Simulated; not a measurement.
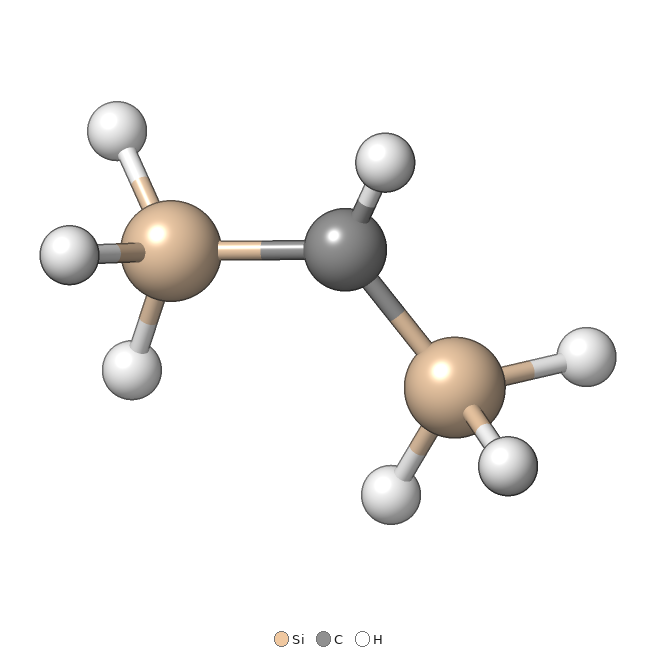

State: charge −1, singlet. The computed structure is the end point of a PBE0-D4/def2-TZVPD optimisation. No frequency run is at hand to confirm it as a minimum. Method: RKS PBE0-D4/def2-TZVPPD.

Computed properties:

The species is CH₇Si₂⁻.
- HOMO energy (Kohn–Sham orbital): −0.34 eV
- dispersion correction: −20.4 kJ/mol

The PBE0-D4/def2-TZVPPD run behind this (10 atoms in its input) needed 4.4 s on 2 threads of Arm Neoverse V2. The host was shared with other jobs. The program was a development build.
